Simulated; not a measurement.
SiPH₇O₂: several calculations on one system

**1. Relaxation**

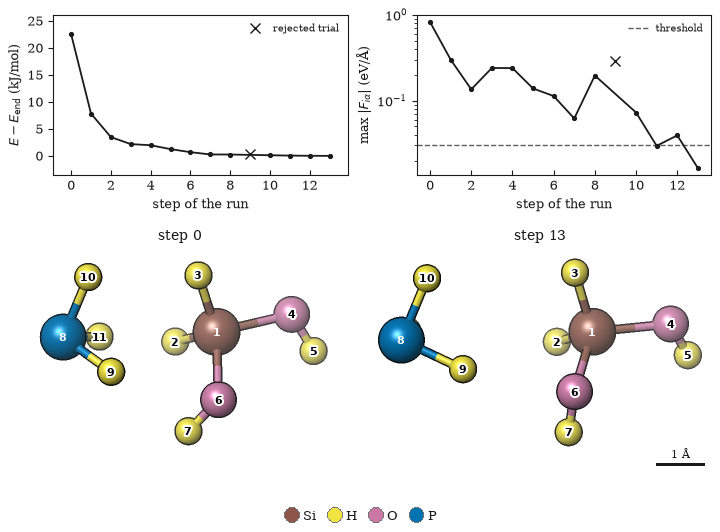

First and last geometry of a relaxation of SiPH₇O₂, with the history of the run. Style: ball-and-stick. Shown from a free direction.

The run was meant to prepare an end point of a later path (reaction) calculation, from a guessed geometry; whether the relaxed structure still is that end point isn't judged here.

Computed with an electronic-structure code, RKS PBE-D4/cc-pVDZ. Set-up: no spin polarisation; force threshold 0.03 eV/Å; at most 50 steps.

### What do the curves and the structures tell?

It converged. The largest move after the best rigid fit is that of H11, 1.13 Å. By element the largest moves are H 1.13 Å, P 0.60 Å, O 0.46 Å, Si 0.34 Å. Near-neighbour distances that change, for instance: Si1–H2 1.479 → 1.514 Å, P8–H11 1.433 → 1.447 Å. Bond angles that change, for instance: H3–Si1–O6 113.1° → 105.3°, O4–Si1–O6 107.8° → 113.8°, Si1–O4–H5 112.0° → 114.5°. Among other motions, groups turn about Si1–O6 by about 40°, Si1–O4 by about 25°. After 12 accepted moves (13 points after the start) the energy has fallen by 22.5 kJ/mol. Largest force component: 0.82 eV/Å at the start, 0.016 eV/Å at the end. The line search rejected the trial step at point 9 of the run, counted from 0. Cost: 24 s on 2 threads of Arm Neoverse V2 (shared host), peak memory 0.14 GiB.

**2. Relaxation**

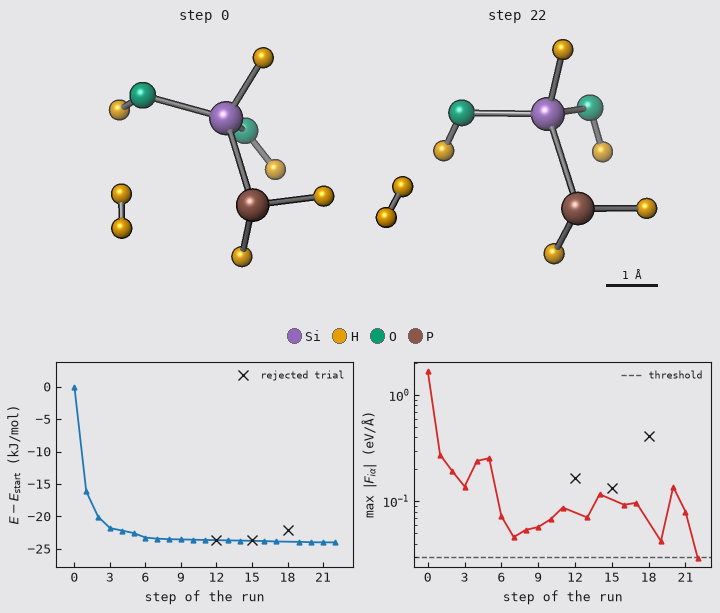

First and last geometry of a relaxation of SiPH$_{7}$O$_{2}$, with the history of the run. The picture is a ball-and-stick view, seen at a tilt.

The run was meant to prepare an end point of a later path (reaction) calculation, from a guessed geometry; whether the relaxed structure still is that end point isn't judged here.

Computed with RKS PBE-D4/cc-pVDZ.

Input
```yaml
crystal:
  periodic: [false, false, false]
  atoms:
    - { symbol: Si, position_ang: [0.27929, -0.425, -0.512468] }
    - { symbol: H, position_ang: [-0.095817, 0.147495, 2.069752] }
    - { symbol: H, position_ang: [1.219378, 0.072859, -1.578956] }
    - { symbol: O, position_ang: [-0.430692, 0.983271, 0.128036] }
    - { symbol: H, position_ang: [-1.385615, 0.856805, 0.295072] }
    - { symbol: O, position_ang: [-1.019421, -1.31361, -1.176799] }
    - { symbol: H, position_ang: [-0.921678, -2.275968, -1.029001] }
    - { symbol: P, position_ang: [1.521692, -1.58062, 0.904758] }
    - { symbol: H, position_ang: [0.451146, -2.426854, 1.377048] }
    - { symbol: H, position_ang: [1.879721, -2.489318, -0.170347] }
    - { symbol: H, position_ang: [0.080298, -0.24696, 2.650304] }
basis:
  gaussian: { orbitals: cc-pVDZ }
hamiltonian:
  xc: pbe
  dispersion: d4
relax:
  f_tol: 0.03
  max_steps: 50
```

Launched with:
```bash
dft run input.yaml --threads 2 --pin off --max-ram 3072MiB --backend cpu --events-out ev --progress --plain --runs-dir out
```

> Read the history and describe the run.

It converged. The energy falls by 24.0 kJ/mol in 19 accepted moves (22 points after the start). Largest force component: 1.7 eV/Å at the start, 0.029 eV/Å at the end. The line search rejected the trial steps at points 12, 15, 18 of the run, counted from 0. The atom that moves furthest after the best rigid fit is H11 (1.17 Å). Largest moves by element: H 1.17 Å, O 0.78 Å, P 0.32 Å, Si 0.21 Å. Near-neighbour distances that change, for instance: Si1–P8 2.211 → 2.293 Å, H2–H11 0.724 → 0.771 Å, Si1–H3 1.506 → 1.497 Å, Si1–O6 1.708 → 1.701 Å. Bond angles that change, for instance: O4–Si1–O6 105.0° → 113.2°, O4–Si1–P8 115.2° → 108.9°, H3–Si1–P8 106.0° → 112.1°. Among other motions, groups turn about Si1–O6 by about 45°, Si1–O4 by about 40°, Si1–P8 by about 30°.

```json
{"step": "0", "E − E(0), kJ/mol": "0.00", "largest force component, eV/Å": "1.6864", "note": ""}
{"step": "1", "E − E(0), kJ/mol": "-16.15", "largest force component, eV/Å": "0.2754", "note": ""}
{"step": "2", "E − E(0), kJ/mol": "-20.04", "largest force component, eV/Å": "0.1921", "note": ""}
{"step": "3", "E − E(0), kJ/mol": "-21.80", "largest force component, eV/Å": "0.1378", "note": ""}
{"step": "4", "E − E(0), kJ/mol": "-22.18", "largest force component, eV/Å": "0.2396", "note": ""}
{"step": "5", "E − E(0), kJ/mol": "-22.57", "largest force component, eV/Å": "0.2553", "note": ""}
{"step": "6", "E − E(0), kJ/mol": "-23.27", "largest force component, eV/Å": "0.0722", "note": ""}
{"step": "7", "E − E(0), kJ/mol": "-23.44", "largest force component, eV/Å": "0.0460", "note": ""}
{"step": "8", "E − E(0), kJ/mol": "-23.52", "largest force component, eV/Å": "0.0539", "note": ""}
{"step": "9", "E − E(0), kJ/mol": "-23.56", "largest force component, eV/Å": "0.0572", "note": ""}
{"step": "10", "E − E(0), kJ/mol": "-23.60", "largest force component, eV/Å": "0.0676", "note": ""}
{"step": "11", "E − E(0), kJ/mol": "-23.64", "largest force component, eV/Å": "0.0874", "note": ""}
{"step": "12", "E − E(0), kJ/mol": "-23.58", "largest force component, eV/Å": "0.1662", "note": "rejected"}
{"step": "13", "E − E(0), kJ/mol": "-23.70", "largest force component, eV/Å": "0.0704", "note": ""}
{"step": "14", "E − E(0), kJ/mol": "-23.74", "largest force component, eV/Å": "0.1166", "note": ""}
{"step": "15", "E − E(0), kJ/mol": "-23.71", "largest force component, eV/Å": "0.1347", "note": "rejected"}
{"step": "16", "E − E(0), kJ/mol": "-23.81", "largest force component, eV/Å": "0.0928", "note": ""}
{"step": "17", "E − E(0), kJ/mol": "-23.88", "largest force component, eV/Å": "0.0968", "note": ""}
{"step": "18", "E − E(0), kJ/mol": "-22.06", "largest force component, eV/Å": "0.4137", "note": "rejected"}
{"step": "19", "E − E(0), kJ/mol": "-23.93", "largest force component, eV/Å": "0.0422", "note": ""}
{"step": "20", "E − E(0), kJ/mol": "-23.99", "largest force component, eV/Å": "0.1368", "note": ""}
{"step": "21", "E − E(0), kJ/mol": "-24.01", "largest force component, eV/Å": "0.0800", "note": ""}
{"step": "22", "E − E(0), kJ/mol": "-24.02", "largest force component, eV/Å": "0.0292", "note": ""}
```

**3. Path**

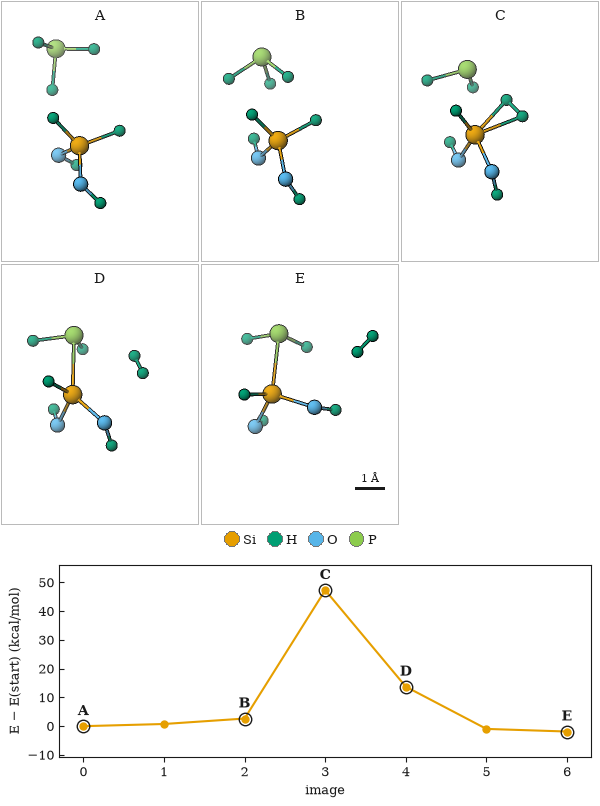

NEB run on SiPH7O2, made up at the start of SiH$_{4}$O$_{2}$ and PH₃. Images are numbered from 0 (start) to 6 (end). Frames A to E are images 0, 2, 3, 4, 6. Style: ball-and-stick. Shown from a free direction.

Computed with RKS PBE-D4/cc-pVDZ. Run with 5 movable images; climbing image; force threshold 0.05 eV/Å; iteration limit 60; starting path through a guess of the saddle point.

Question: Read off the barrier and say what moves.

Answer: Breaking: H–P (1.45 → 3.83 Å), H–Si (1.51 → 3.51 Å). Forming: H–H (3.44 → 0.77 Å), P–Si (4.30 → 2.29 Å). The energy climbs by 47.3 kcal/mol to image 3 and then falls by 49.2 kcal/mol, so the end point sits at −1.9 kcal/mol. The band is converged. At the top, the vibrational analysis gives one imaginary mode (928i cm⁻¹), as a transition state must have.

Limits of the set-up: the start holds two separate molecules, 2.5 Å apart at their closest, whose relative position is a soft coordinate.
